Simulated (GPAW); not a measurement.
# Charge redistribution in NiSi

NiSi in the orthorhombic space group Pnma, a = 5.168 Å, b = 3.382 Å and c = 5.644 Å. Plotted is the density by PBE in GPAW (a 450 eV cutoff and 5 × 7 × 4 k-points) minus the superposed densities of free spherical atoms, in a plane that holds the shortest Ni–Si distance. The geometry is the one relaxed with PBE. The run is spin-polarised and started ferromagnetic. Orange marks more electrons than in the free atoms, purple fewer; grey discs hide the 0.65 Å about each nucleus in or near the plane.

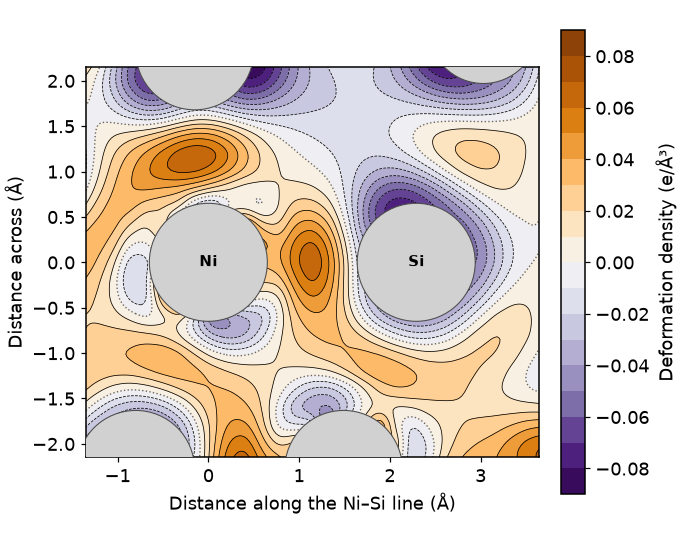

Ni and Si are 2.29 Å apart, and the deformation density between them is highest about halfway, at 0.073 e/Å³. Summed over the region nearest to each atom, the charges are Ni −0.16 e and Si +0.16 e (positive: electrons lost). Charges counted in this way are much smaller than oxidation numbers.

Values given without a source come from calculations.

Cost of the run (GPAW, SCF and density, PBE, spin-polarised, SiNi, 8 atoms, k-mesh 7×5×4, cutoff 450 eV): 1.9 min of wall time on 8 MPI ranks of Arm Neoverse N1, shared host.
